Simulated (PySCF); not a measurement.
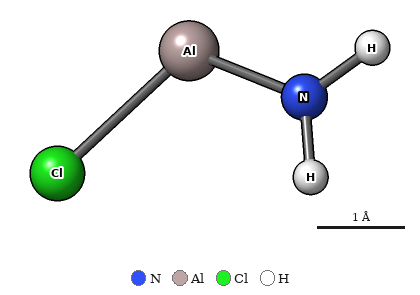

Fig. 1: The structure as given in the input (ball-and-stick view, seen at a tilt). Sticks mark near contacts.

## Single-point calculation, with input and output: AlNH2Cl

AlNH2Cl, multiplicity 2, SMILES [NH2][Al][Cl], computed with r2SCAN/def2-TZVPP, UKS, dispersion D4 (PySCF 2.14.0).

The geometry was optimised with PBE0-D4/def2-TZVP.

Input file (input.py)
```python
from pyscf import gto, dft

molecule = gto.M(
    atom=[
    ('N', (-0.514594, 0.454890, -0.215202)),
    ('Al', (0.410866, -0.350307, 1.053784)),
    ('Cl', (1.934939, -1.675475, 0.422536)),
    ('H', (-1.264558, 1.107325, -0.055315)),
    ('H', (-0.359143, 0.318974, -1.202658)),
],
    verbose=3,
    spin=1,
    max_memory=1860,
    basis='def2-tzvpp',
    charge=0,
)

mf = dft.UKS(molecule)
mf.xc = 'r2scan'
mf.disp = 'd4'
mf.grids.level = 5
mf.conv_tol = 1e-10
mf.kernel()
if not mf.converged:
    mf = mf.newton().run(mf.mo_coeff, mf.mo_occ)

e_final = mf.e_tot
print(f'total energy: {e_final:.8f} hartree')
```

Hardware: 1 thread of Arm Neoverse V1, 24 GiB of memory available, shared host.

Launched with:
```bash
OMP_NUM_THREADS=1 python input.py
```

What the program printed
```
WARN: HOMO -0.171943752231691 >= LUMO -0.171943752231698

converged SCF energy = -758.617618611269  <S^2> = 0.75348914  2S+1 = 2.0034861
total energy: -758.61761861 hartree
```

Key numbers

```tsv
quantity	value
outcome	converged
total energy	−758.617619 hartree
dispersion energy	−0.000761 hartree
basis functions	143
⟨S²⟩	0.753
dipole moment	2.30 D
wall time	2.1 min
peak memory	0.99 GiB
```
